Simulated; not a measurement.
# Mg2Zr3: one candidate of a structure search, part 2 of 3

Where does this trial cell of Mg2Zr3 go when cell and atoms are let free?

DFT PBE, scalar-relativistic, plane waves, PAW. Earlier steps stand in the parts before.

### Step 3. Rough relaxation on the coarse mesh

Input file input.yaml:

```yaml
crystal:
  lattice:
    - [3.95129573, 0.0, 0.0]
    - [0.0, 3.95129573, 0.0]
    - [0.0, 0.0, 5.99050949]
  atoms:
    - { symbol: Mg, position: [0.0, 0.5, 0.0] }
    - { symbol: Mg, position: [0.5, 0.0, 0.0] }
    - { symbol: Zr, position: [0.0, 0.0, 0.0] }
    - { symbol: Zr, position: [0.0, 0.0, 0.31503986] }
    - { symbol: Zr, position: [0.0, 0.0, 0.68496014] }
basis:
  ecutwfc: 420
kpoints:
  mp_grid: { grid: [4, 4, 4] }
hamiltonian:
  xc: pbe
scf:
  occupations: { method: gaussian, width: 0.1 }
  lower_state_search: "off"
output:
  forces: true
  stress: true
  eigenvalues: true
relax:
  adjacent_minimum: "off"
  f_tol: 0.04
  max_steps: 70
  cell: { stress_tol: 0.4 }
```

Command:

```sh
> dft run input.yaml --threads 1 --pin off --max-ram 2560MiB --backend cpu --events-out ev --progress --plain --runs-dir out
```

Output:

```text
Warning: RAYON_NUM_THREADS=1 ignored (pool sized by the plan → 1); use --threads N
Engine: dft, aarch64-unknown-linux-gnu
Pseudopotentials: kind: paw
Pseudopotential: Mg, paw, valence charge 10, recommended cutoff 420 eV (normal), Mg.paw
Pseudopotential: Zr, paw, valence charge 12, recommended cutoff 420 eV (normal), Zr.paw
Functional definition: PBE
  parameter kappa = 0.804
  parameter beta = 0.06672455060314922
  exchange = pbe_x(kappa = kappa, mu = beta*pi^2/3)
  correlation = pbe_c(beta = beta)
Crystal: 5 atoms, lattice volume = 93.528 Å³
Basis set: ecut = 420 eV, 1813 PW (Γ), exchange–correlation on 54×54×90 points (8 copies of the dense FFT grid, shifted against one another)
Bands: 34, of which v1, the nominal top of the filled ones, is band 28 counted from 1 (27 counted from 0)
Symmetry: 16 space group operations
Space group: P4/mmm (ITA 123), of the structure as read, at distance tolerance 4.5e-5 Å
k-points: 18 of 64
Non-local potential: Mg, projectors of the file, l = 0: 3, l = 1: 2, l = 2: 1
Non-local potential: Zr, projectors of the file, l = 0: 3, l = 1: 2, l = 2: 2, l = 3: 2
PAW form: soft (Blöchl's): semilocal exchange-correlation on the pseudo side does not see the compensation charge
PAW one-centre angular grid: Mg, 110 points (default); XC on 64 Gauss nodes
PAW one-centre angular grid: Zr, 590 points (default); XC on 64 Gauss nodes
Initial density: superposition of atomic densities (neutral atoms: chi_scale 0, normalization atom), corrected by the library's trained network
Initial wavefunctions: pseudopotential atomic-orbital guess
Functional: x = pbe(κ = 0.804, μ = 0.2195149727645171), c = pbe(β = 0.06672455060314922)
SCF iter   1: F=—  HF=-16370.815213 eV  |F-HF|=—  |Δ(HF+E_count)|=         —  Δρ=4.14e-2  dr2=2.56e0  ethr=1.77e-3  ⟨swp⟩=5.8  Hψ=2682  notcnv=0
preconditioner: auto → LDOS  [metal: Δε(μ)=0.077 eV  Ē_g=4.698 eV  σ=0.100 eV  W_gap=0.38  n_scr=28 (ndim 8)  ℏωp=15.4 eV  f_vac=0.039  D(μ)=2.98/eV (n_scr^D=20)  β→1.0]
SCF iter   2: F=—  HF=-16370.157864 eV  |F-HF|=—  |Δ(HF+E_count)|=   6.57e-1  Δρ=1.78e-2  dr2=2.28e-1  ethr=1.77e-3  ⟨swp⟩=3.1  Hψ=1376  notcnv=0  defer=13
SCF iter   3: F=—  HF=-16370.111066 eV  |F-HF|=—  |Δ(HF+E_count)|=   4.68e-2  Δρ=2.77e-3  dr2=1.22e-2  ethr=4.07e-4  ⟨swp⟩=2.3  Hψ=1163  notcnv=0  defer=14
SCF iter   4: F=—  HF=-16370.110389 eV  |F-HF|=—  |Δ(HF+E_count)|=   6.77e-4  Δρ=6.79e-4  dr2=9.94e-4  ethr=2.18e-5  ⟨swp⟩=2.3  Hψ=974  notcnv=0  defer=14
SCF iter   5: F=—  HF=-16370.110244 eV  |F-HF|=—  |Δ(HF+E_count)|=   1.45e-4  Δρ=1.58e-4  dr2=5.19e-5  ethr=1.77e-6  ⟨swp⟩=2.0  Hψ=768  notcnv=0  defer=14
SCF iter   6: F=—  HF=-16370.110352 eV  |F-HF|=—  |Δ(HF+E_count)|=   1.08e-4  Δρ=4.57e-5  dr2=2.12e-6  ethr=9.27e-8  ⟨swp⟩=2.3  Hψ=952  notcnv=0  defer=14
SCF iter   7: F=—  HF=-16370.110352 eV  |F-HF|=—  |Δ(HF+E_count)|=   3.31e-7  Δρ=1.33e-5  dr2=3.02e-7  ethr=3.78e-9  ⟨swp⟩=2.2  Hψ=1035  notcnv=0  defer=14
SCF iter   8: F=-16370.110352 eV  HF=-16370.110352 eV  |F-HF|=2.87e-9  |Δ(HF+E_count)|=   1.60e-8  Δρ=3.89e-6  dr2=1.10e-8  ethr=1.79e-10  ⟨swp⟩=9.9  Hψ=2652  notcnv=0
SCF 1 converged in 8 iterations: F = -16370.110352 eV  dr2 = 1.10e-8
relax step   1: F+E_penalty+E_count = -16370.11035185 eV  Δ(F+E_penalty+E_count) = +0.000e0 eV  max|allowed force component| = 1.425e1 eV/Å  Δτ_max = 0.0000 Å  P = +104.254 GPa  Ω = 93.528 Å³  (8 SCF iters, dr2 threshold 1.00e-7 eV, accepted)
Crystal: 5 atoms, lattice volume = 102.989 Å³
Basis set: ecut = 420 eV, 2021 PW (Γ), exchange–correlation on 54×54×90 points (8 copies of the dense FFT grid, shifted against one another)
Initial density: handed on by an earlier stage of this run
Initial wavefunctions: those handed on with the density
SCF iter   1: F=—  HF=-16378.213563 eV  |F-HF|=—  |Δ(HF+E_count)|=         —  Δρ=4.50e-2  dr2=7.96e0  ethr=3.10e-3  ⟨swp⟩=6.1  Hψ=2312  notcnv=0
preconditioner: auto → LDOS  [metal: Δε(μ)=0.047 eV  Ē_g=3.955 eV  σ=0.100 eV  W_gap=0.25  n_scr=28 (ndim 8)  ℏωp=14.6 eV  f_vac=0.026  D(μ)=1.70/eV (n_scr^D=6)  β→1.0]
SCF iter   2: F=—  HF=-16382.217287 eV  |F-HF|=—  |Δ(HF+E_count)|=    4.00e0  Δρ=1.07e-1  dr2=4.24e1  ethr=3.10e-3  ⟨swp⟩=4.1  Hψ=1724  notcnv=0  defer=18  recentre
SCF iter   3: F=—  HF=-16377.052115 eV  |F-HF|=—  |Δ(HF+E_count)|=    5.17e0  Δρ=1.44e-2  dr2=7.38e-1  ethr=3.10e-3  ⟨swp⟩=3.6  Hψ=1430  notcnv=0  defer=19
SCF iter   4: F=—  HF=-16376.944196 eV  |F-HF|=—  |Δ(HF+E_count)|=   1.08e-1  Δρ=2.05e-3  dr2=4.78e-3  ethr=1.32e-3  ⟨swp⟩=2.3  Hψ=971  notcnv=0  defer=17
SCF iter   5: F=—  HF=-16376.943373 eV  |F-HF|=—  |Δ(HF+E_count)|=   8.23e-4  Δρ=8.68e-4  dr2=1.72e-3  ethr=8.53e-6  ⟨swp⟩=2.0  Hψ=897  notcnv=0  defer=17
SCF iter   6: F=—  HF=-16376.943259 eV  |F-HF|=—  |Δ(HF+E_count)|=   1.14e-4  Δρ=1.91e-4  dr2=9.54e-5  ethr=3.07e-6  ⟨swp⟩=2.0  Hψ=729  notcnv=0  defer=17
SCF iter   7: F=—  HF=-16376.943374 eV  |F-HF|=—  |Δ(HF+E_count)|=   1.16e-4  Δρ=1.22e-4  dr2=3.37e-5  ethr=1.70e-7  ⟨swp⟩=2.0  Hψ=765  notcnv=0  defer=17
SCF iter   8: F=—  HF=-16376.943373 eV  |F-HF|=—  |Δ(HF+E_count)|=   1.44e-6  Δρ=4.88e-5  dr2=6.66e-6  ethr=6.02e-8  ⟨swp⟩=1.2  Hψ=612  notcnv=0  defer=17
SCF iter   9: F=-16376.943373 eV  HF=-16376.943373 eV  |F-HF|=8.75e-8  |Δ(HF+E_count)|=   4.00e-7  Δρ=7.64e-6  dr2=1.30e-7  ethr=8.93e-10  ⟨swp⟩=8.3  Hψ=2757  notcnv=0
SCF 2 converged in 9 iterations: F = -16376.943373 eV  dr2 = 1.30e-7
relax step   2: F+E_penalty+E_count = -16376.94337257 eV  Δ(F+E_penalty+E_count) = -6.833e0 eV  max|allowed force component| = 1.294e0 eV/Å  Δτ_max = 0.0893 Å  P = +66.864 GPa  Ω = 102.989 Å³  energy of the carried Pulay correction = -6.392e-3 eV  (9 SCF iters, dr2 threshold 5.00e-7 eV, accepted)
Crystal: 5 atoms, lattice volume = 118.414 Å³
Basis set: ecut = 420 eV, 2255 PW (Γ), exchange–correlation on 54×54×90 points (8 copies of the dense FFT grid, shifted against one another)
SCF iter   1: F=—  HF=-16382.467885 eV  |F-HF|=—  |Δ(HF+E_count)|=         —  Δρ=2.44e-2  dr2=2.88e0  ethr=3.10e-3  ⟨swp⟩=6.0  Hψ=2309  notcnv=0
preconditioner: auto → LDOS  [insulator: Δε(μ)=0.154 eV  Ē_g=3.503 eV  σ=0.100 eV  W_gap=0.58  n_scr=28 (ndim 8)  ℏωp=13.6 eV  f_vac=0.053  D(μ)=0.74/eV (n_scr^D=2)  ε∞_Penn≈16.2  β→1.0]
SCF iter   2: F=—  HF=-16386.416230 eV  |F-HF|=—  |Δ(HF+E_count)|=    3.95e0  Δρ=9.34e-2  dr2=4.30e1  ethr=3.10e-3  ⟨swp⟩=3.3  Hψ=1465  notcnv=0  defer=18  recentre
SCF iter   3: F=—  HF=-16382.055432 eV  |F-HF|=—  |Δ(HF+E_count)|=    4.36e0  Δρ=1.20e-2  dr2=6.65e-1  ethr=3.10e-3  ⟨swp⟩=3.2  Hψ=1282  notcnv=0  defer=12
SCF iter   4: F=—  HF=-16381.949146 eV  |F-HF|=—  |Δ(HF+E_count)|=   1.06e-1  Δρ=1.42e-3  dr2=2.64e-3  ethr=1.19e-3  ⟨swp⟩=2.1  Hψ=950  notcnv=0  defer=15
SCF iter   5: F=—  HF=-16381.948962 eV  |F-HF|=—  |Δ(HF+E_count)|=   1.84e-4  Δρ=5.26e-4  dr2=8.99e-4  ethr=4.71e-6  ⟨swp⟩=2.1  Hψ=916  notcnv=0  defer=14
SCF iter   6: F=—  HF=-16381.948960 eV  |F-HF|=—  |Δ(HF+E_count)|=   1.99e-6  Δρ=1.38e-4  dr2=2.13e-5  ethr=1.61e-6  ⟨swp⟩=2.0  Hψ=722  notcnv=0  defer=14
SCF iter   7: F=—  HF=-16381.949152 eV  |F-HF|=—  |Δ(HF+E_count)|=   1.92e-4  Δρ=4.89e-5  dr2=3.72e-6  ethr=3.81e-8  ⟨swp⟩=2.0  Hψ=1023  notcnv=0  defer=14
SCF iter   8: F=—  HF=-16381.949153 eV  |F-HF|=—  |Δ(HF+E_count)|=   1.02e-6  Δρ=2.10e-5  dr2=8.83e-7  ethr=6.65e-9  ⟨swp⟩=2.0  Hψ=630  notcnv=0  defer=14
SCF iter   9: F=-16381.949153 eV  HF=-16381.949154 eV  |F-HF|=2.90e-8  |Δ(HF+E_count)|=   1.06e-7  Δρ=5.93e-6  dr2=6.08e-8  ethr=8.93e-10  ⟨swp⟩=7.6  Hψ=2348  notcnv=0
SCF 3 converged in 9 iterations: F = -16381.949153 eV  dr2 = 6.08e-8
relax step   3: F+E_penalty+E_count = -16381.94915348 eV  Δ(F+E_penalty+E_count) = -5.006e0 eV  max|allowed force component| = 2.000e-1 eV/Å  Δτ_max = 0.0104 Å  P = +39.671 GPa  Ω = 118.414 Å³  energy of the carried Pulay correction = -1.560e-2 eV  (9 SCF iters, dr2 threshold 5.00e-7 eV, accepted)
[... from here on, the SCF cycles and remarks between the steps are left out ...]
relax step   4: F+E_penalty+E_count = -16385.11195385 eV  Δ(F+E_penalty+E_count) = -3.163e0 eV  max|allowed force component| = 3.109e-1 eV/Å  Δτ_max = 0.0028 Å  P = +23.229 GPa  Ω = 134.986 Å³  energy of the carried Pulay correction = -2.413e-2 eV  (8 SCF iters, dr2 threshold 5.00e-7 eV, accepted)
relax step   5: F+E_penalty+E_count = -16386.98615630 eV  Δ(F+E_penalty+E_count) = -1.874e0 eV  max|allowed force component| = 3.536e-1 eV/Å  Δτ_max = 0.0056 Å  P = +13.321 GPa  Ω = 151.819 Å³  energy of the carried Pulay correction = -3.165e-2 eV  (9 SCF iters, dr2 threshold 5.00e-7 eV, accepted)
relax step   6: F+E_penalty+E_count = -16388.06508977 eV  Δ(F+E_penalty+E_count) = -1.079e0 eV  max|allowed force component| = 3.355e-1 eV/Å  Δτ_max = 0.0082 Å  P = +6.912 GPa  Ω = 168.479 Å³  energy of the carried Pulay correction = -3.818e-2 eV  (8 SCF iters, dr2 threshold 5.00e-7 eV, accepted)
relax step   7: F+E_penalty+E_count = -16388.59374208 eV  Δ(F+E_penalty+E_count) = -5.287e-1 eV  max|allowed force component| = 2.510e-1 eV/Å  Δτ_max = 0.0106 Å  P = +2.248 GPa  Ω = 184.863 Å³  energy of the carried Pulay correction = -4.387e-2 eV  (8 SCF iters, dr2 threshold 5.00e-7 eV, accepted)
relax step   8: F+E_penalty+E_count = -16388.68540264 eV  Δ(F+E_penalty+E_count) = -9.166e-2 eV  max|allowed force component| = 1.139e-1 eV/Å  Δτ_max = 0.0080 Å  P = -0.424 GPa  Ω = 195.494 Å³  energy of the carried Pulay correction = -4.724e-2 eV  (8 SCF iters, dr2 threshold 5.00e-7 eV, accepted)
relax step   9: F+E_penalty+E_count = -16388.68799151 eV  Δ(F+E_penalty+E_count) = -2.589e-3 eV  max|allowed force component| = 8.501e-2 eV/Å  Δτ_max = 0.0007 Å  P = -0.116 GPa  Ω = 194.378 Å³  energy of the carried Pulay correction = -4.690e-2 eV  (5 SCF iters, dr2 threshold 5.00e-7 eV, accepted)
relax step  10: F+E_penalty+E_count = -16388.68890692 eV  Δ(F+E_penalty+E_count) = -9.154e-4 eV  max|allowed force component| = 6.541e-3 eV/Å  Δτ_max = 0.0030 Å  P = -0.002 GPa  Ω = 194.081 Å³  energy of the carried Pulay correction = -4.681e-2 eV  (5 SCF iters, dr2 threshold 4.52e-7 eV, accepted)
relax step  11: F+E_penalty+E_count = -16389.35019240 eV  Δ(F+E_penalty+E_count) = -6.613e-1 eV  max|allowed force component| = 5.263e-2 eV/Å  Δτ_max = 0.0000 Å  P = +3.986 GPa  Ω = 194.081 Å³  stress off target by 4.56e0 GPa  SCF on the basis re-selected at this cell (its energy is not comparable with the rows above)  (8 SCF iters)
relax step  12: F+E_penalty+E_count = -16389.70116168 eV  Δ(F+E_penalty+E_count) = -3.510e-1 eV  max|allowed force component| = 4.847e-2 eV/Å  Δτ_max = 0.0051 Å  P = +1.973 GPa  Ω = 211.943 Å³  energy of the carried Pulay correction = -1.390e-3 eV  (8 SCF iters, dr2 threshold 5.00e-7 eV, accepted)
relax step  13: F+E_penalty+E_count = -16389.85660053 eV  Δ(F+E_penalty+E_count) = -1.554e-1 eV  max|allowed force component| = 2.628e-2 eV/Å  Δτ_max = 0.0076 Å  P = +0.576 GPa  Ω = 230.508 Å³  energy of the carried Pulay correction = -3.616e-3 eV  (8 SCF iters, dr2 threshold 5.00e-7 eV, accepted)
relax step  14: F+E_penalty+E_count = -16389.87934562 eV  Δ(F+E_penalty+E_count) = -2.275e-2 eV  max|allowed force component| = 2.553e-2 eV/Å  Δτ_max = 0.0027 Å  P = +0.070 GPa  Ω = 239.960 Å³  energy of the carried Pulay correction = -4.750e-3 eV  (8 SCF iters, dr2 threshold 5.00e-7 eV, accepted)
Basis set: ecut = 420 eV, 4725 PW (Γ), exchange–correlation on 80×80×108 points (8 copies of the dense FFT grid, shifted against one another)
iter 1 solved again at ethr=1.89e-6 eV; its pass at ethr=3.10e-3 eV (dr2=1.06e-3 eV) is discarded
SCF iter   1: F=—  HF=-16389.882804 eV  |F-HF|=—  |Δ(HF+E_count)|=         —  Δρ=1.69e-4  dr2=8.62e-6  ethr=1.89e-6  ⟨swp⟩=3.1  Hψ=4040  notcnv=0
preconditioner: auto → LDOS  [metal: Δε(μ)=0.018 eV  Ē_g=2.100 eV  σ=0.100 eV  W_gap=0.10  n_scr=36 (ndim 8)  ℏωp=9.6 eV  f_vac=0.180  D(μ)=12.50/eV (n_scr^D=122)  β→1.0]
SCF iter   2: F=—  HF=-16389.883570 eV  |F-HF|=—  |Δ(HF+E_count)|=   7.67e-4  Δρ=2.11e-5  dr2=1.36e-6  ethr=1.54e-8  ⟨swp⟩=2.3  Hψ=1135  notcnv=0
SCF iter   3: F=—  HF=-16389.883556 eV  |F-HF|=—  |Δ(HF+E_count)|=   1.50e-5  Δρ=7.92e-6  dr2=3.99e-7  ethr=2.44e-9  ⟨swp⟩=2.0  Hψ=1127  notcnv=0
SCF iter   4: F=—  HF=-16389.883556 eV  |F-HF|=—  |Δ(HF+E_count)|=   7.66e-8  Δρ=2.53e-6  dr2=3.18e-8  ethr=7.13e-10  ⟨swp⟩=2.0  Hψ=901  notcnv=0
SCF iter   5: F=—  HF=-16389.883556 eV  |F-HF|=—  |Δ(HF+E_count)|=   8.01e-9  Δρ=1.28e-6  dr2=1.03e-8  ethr=5.68e-11  ⟨swp⟩=2.3  Hψ=1073  notcnv=0
SCF iter   6: F=-16389.883556 eV  HF=-16389.883556 eV  |F-HF|=2.76e-10  |Δ(HF+E_count)|=   2.68e-9  Δρ=6.39e-7  dr2=2.83e-9  ethr=5.71e-12  ⟨swp⟩=3.5  Hψ=2268  notcnv=0
SCF 15 converged in 6 iterations: F = -16389.883556 eV  dr2 = 2.83e-9
relax step  15: F+E_penalty+E_count = -16389.88355560 eV  Δ(F+E_penalty+E_count) = -4.210e-3 eV  max|allowed force component| = 2.709e-2 eV/Å  Δτ_max = 0.0000 Å  P = +0.077 GPa  Ω = 239.960 Å³  stress off target by 1.44e-1 GPa  SCF on the basis re-selected at this cell (its energy is not comparable with the rows above)  (6 SCF iters)
basis re-selected at this cell: Δ(F+E_penalty+E_count) = -4.210e-3 eV, ΔP = +0.007 GPa vs the last step (what re-selecting the basis moved, of the pressure what is left beyond the Pulay correction that the steps carried, after the strain that the cell walked since its last selection, with what the two solves' SCF thresholds leave and, on support functions, any second-order correction that the steps lacked; it is no measure of the basis error at this ecutwfc). The dense FFT grid was sized anew with the basis: this SCF ran on 40×40×54 points, the steps before it on 36×36×50, so part of this shift can come from that change (see relax.cell in the input reference). This SCF's stress stands 1.44e-1 GPa from its target on what of the cell is left free (relax.cell.stress_tol is 4.00e-1 GPa) and its largest allowed force component is 2.71e-2 eV/Å (relax.f_tol is 4.00e-2 eV/Å): within both
SCF converged after 6 iterations
Free energy (F): -16389.883556 eV
Harris-Foulkes:  -16389.883556 eV  (|F-HF|=2.76e-10)
Internal energy: -16389.821087 eV  (E = F + TS)
E sigma→0 (E₀):  -16389.852321 eV
Entropy (-TS):   -0.062468 eV (-12.494 meV/atom)
Fermi energy:    3.172551 eV
--- Per-component energies (eV) ---
  E_band       = -1435.075561
  E_kinetic    = 1148.673980
  E_local      = -8579.640536  (includes V_loc(G=0)·N_el)
  E_nonlocal   = 442.336436
  E_hartree    = 3246.449376
  E_xc         = -534.395473
  E_vxc        = -636.386954  (∫ρ·V_xc dr)
  E_paw        = -9450.954487  (= ΣΔE_a)
  E_vpaw       = -302.959604  (= ΣTr[D̂ρ^β])
  E_aug_tail   = 0.000072  (compensation charges beyond the density's cutoff)
  E_ewald      = -2662.290454
  E_smearing   = -0.062468  (= −TS)
  E_closure    = -0.000000  (closes the sum)
  Σ components = -16389.883556   (vs F -16389.883556, Δ=0.00e0)
--- Forces (eV/Å), atoms counted from 1 ---
  atom   1  Mg    -0.00000000     0.00000000     0.00000000
  atom   2  Mg     0.00000000    -0.00000000     0.00000000
  atom   3  Zr     0.00000000     0.00000000     0.00000000
  atom   4  Zr    -0.00000000    -0.00000000    -0.02708875
  atom   5  Zr     0.00000000     0.00000000     0.02708875
  max |Σ_I F_I| component: 3.47e-18 eV/Å
--- Stress (GPa, compression-positive) ---
        0.144132      -0.000000      -0.000000
       -0.000000       0.144132       0.000000
       -0.000000       0.000000      -0.056658
  P = ⅓ Tr σ = 0.0772 GPa (0.772 kbar)
--- Band table (eV; the first three rows and the last of 18) ---
  k-point 0: bands = ["-72.5926", "-72.5925", "-46.2083", "-46.0153", "-44.7270", "-39.3597", "-39.3597", "-39.3570", "-39.3570", "-39.3373", "-39.3371", "-24.7990", "-24.5868", "-24.3215", "-24.3215", "-24.1604", "-24.1604", "-22.8708", "-22.8708", "-21.8323", "-0.7384", "1.1274", "1.5941", "2.2768", "2.2768", "2.5131", "2.5131", "2.5658", "2.8825", "3.3507", "3.9608", "4.1777", "4.4789", "4.4789"]
  k-point 1: bands = ["-72.5926", "-72.5925", "-46.1903", "-46.0368", "-44.7230", "-39.3597", "-39.3597", "-39.3570", "-39.3570", "-39.3373", "-39.3371", "-25.2126", "-24.3094", "-24.3094", "-24.1745", "-24.1745", "-23.9957", "-22.8686", "-22.8686", "-22.0266", "-0.6490", "1.4159", "1.6471", "1.7522", "1.7522", "2.0709", "3.2069", "3.2069", "3.4373", "3.4453", "3.9168", "4.3038", "4.6084", "4.6084"]
  k-point 2: bands = ["-72.5926", "-72.5925", "-46.1654", "-46.0654", "-44.7191", "-39.3597", "-39.3597", "-39.3570", "-39.3570", "-39.3373", "-39.3371", "-25.3940", "-24.2941", "-24.2941", "-24.1918", "-24.1918", "-23.5656", "-22.8664", "-22.8664", "-22.2920", "-0.5551", "1.3166", "1.5265", "1.5265", "1.7088", "3.1705", "3.1945", "3.3494", "3.5822", "3.5822", "3.6140", "3.9812", "4.8898", "4.8898"]
  k-point 17: bands = ["-72.5925", "-72.5925", "-46.1654", "-46.0654", "-44.7199", "-39.3601", "-39.3590", "-39.3561", "-39.3556", "-39.3372", "-39.3372", "-25.3940", "-24.2946", "-24.2946", "-24.1925", "-24.1925", "-23.5655", "-22.8715", "-22.8715", "-22.2920", "1.3732", "1.3732", "1.5649", "1.5649", "1.6478", "2.3471", "2.6308", "3.2850", "3.3598", "3.4566", "3.5282", "3.5282", "3.6096", "4.0406"]
--- Relaxed structure (13 steps of the walk, 13 accepted, 2 SCFs on fresh bases) ---
  F+E_penalty+E_count = -16389.88355560 eV   max|allowed force component| = 2.709e-2 eV/Å   (the final SCF, on the basis selected at the relaxed cell)
  cell:  # Å, volume = 239.9604 Å³
    - [5.626845630429573, 4.223950562240847e-35, 3.382926685649416e-33]
    - [7.12832587131653e-34, 5.626845630429573, -2.1787726388488837e-33]
    - [7.162146715029763e-33, -3.303209646010621e-33, 7.5789606428772265]
  atoms:
    - { symbol: Mg, position: [-8.727445161859997e-34, 0.5, -1.1221171555827266e-19] }
    - { symbol: Mg, position: [0.5, 4.141595373540793e-34, -1.1221171555827256e-19] }
    - { symbol: Zr, position: [-7.175647734615417e-33, -2.8730013798053685e-34, -1.1221171555827266e-19] }
    - { symbol: Zr, position: [4.42273587460555e-33, -7.639933173161151e-35, 0.3226187667761227] }
    - { symbol: Zr, position: [4.3282034776453506e-33, -7.601853695646254e-35, 0.6773812332238774] }
```

Run time: 84 s. Hardware: 1 thread of Arm Neoverse V1, shared host; peak memory 0.48 GiB.

Step by step:

```csv
step,E - E(step 1) (eV/cell),largest force component (eV/Å),pressure (GPa),volume (Å³)
1,0.0000,14.2490,104.25,93.53
2,-6.8330,1.2942,66.86,102.99
3,-11.8388,0.2000,39.67,118.41
4,-15.0016,0.3109,23.23,134.99
5,-16.8758,0.3536,13.32,151.82
6,-17.9547,0.3355,6.91,168.48
7,-18.4834,0.2510,2.25,184.86
8,-18.5751,0.1139,-0.42,195.49
9,-18.5776,0.0850,-0.12,194.38
10,-18.5786,0.0065,0.00,194.08
11,-19.2398,0.0526,3.99,194.08
12,-19.5908,0.0485,1.97,211.94
13,-19.7462,0.0263,0.58,230.51
14,-19.7690,0.0255,0.07,239.96
15,-19.7732,0.0271,0.08,239.96
```

Step 1 is the start. Steps 11, 15 each repeat the geometry before them on a plane-wave basis chosen anew, so the energy can jump there without any move.

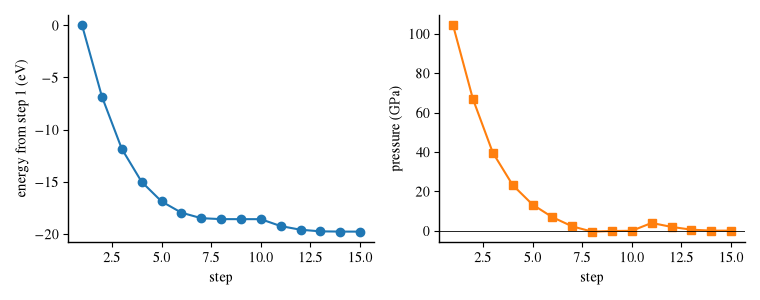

Energy and pressure along the relaxation.

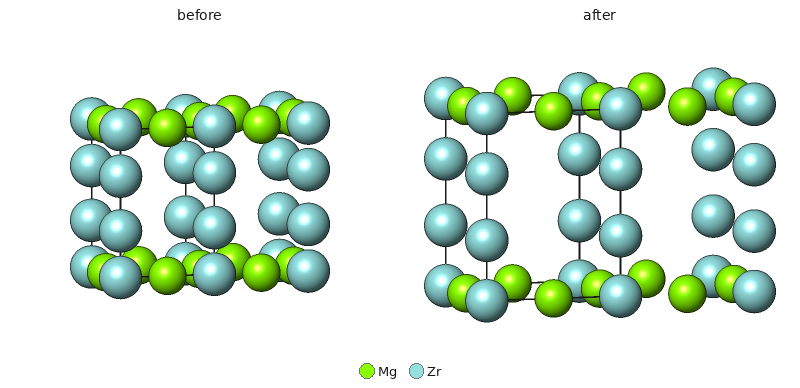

Before and after, at one scale.

|  | before | after | change |
| --- | --- | --- | --- |
| a (Å) | 3.951 | 5.627 | +42.4 % |
| b (Å) | 3.951 | 5.627 | +42.4 % |
| c (Å) | 5.991 | 7.579 | +26.5 % |
| volume (Å³/atom) | 18.71 | 47.99 | +156.6 % |
| shortest distance (Å) | 1.887 | 2.445 | +29.6 % |
| space group (0.01 Å) | P4/mmm | P4/mmm | same |

The run keeps the 16 symmetry operations of the start, so it could not have lowered the symmetry.

(Part 2 of 3 ends here.)
